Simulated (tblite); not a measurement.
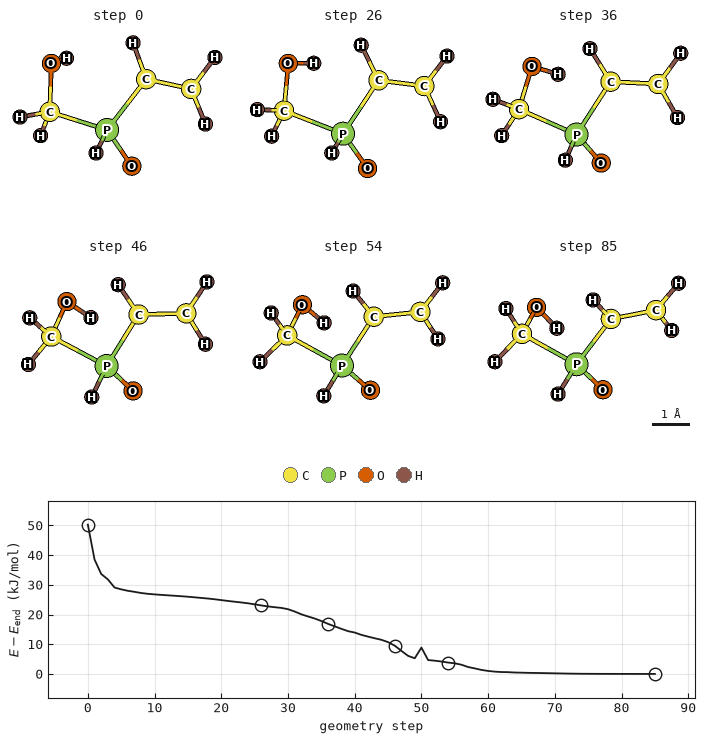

Frames of a relaxation of C3H7O2P, marked on the history of the run. Style: ball-and-stick. Shown at a tilt.

Computed with GFN2-xTB geometry optimisation, gas phase (tblite 0.8.0). 

Question: What happens along the run?

Answer: The energy falls by 50.3 kJ/mol in 85 geometry steps. The atom that moves furthest after the best rigid fit is an H atom (1.72 Å). By element the largest moves are H 1.72 Å, O 0.91 Å, C 0.66 Å, P 0.09 Å. Some distances before and after: C–P 1.813 → 1.855 Å, O–P 1.503 → 1.466 Å, C–H 1.106 → 1.078 Å, C–C 1.343 → 1.323 Å. Among the angles between lasting bonds that change: O–P–H 108.2° → 114.8°, C–C–H 116.7° → 123.0°, C–C–H 125.2° → 119.7°. Among other motions, groups turn about C–P by about 65°, C–P by about 55°, C–O by about 35°. Cost: 0.33 s on 1 thread of Arm Neoverse V2 (shared host). From step 0 to 26: an H atom moves most (0.37 Å), energy −27.2 kJ/mol. From step 26 to 36: an H atom moves most (0.41 Å), energy −6.21 kJ/mol. From step 36 to 46: an H atom moves most (0.50 Å), energy −7.34 kJ/mol. From step 46 to 54: an H atom moves most (0.32 Å), energy −5.69 kJ/mol. From step 54 to 85: an H atom moves most (0.39 Å), energy −3.83 kJ/mol.
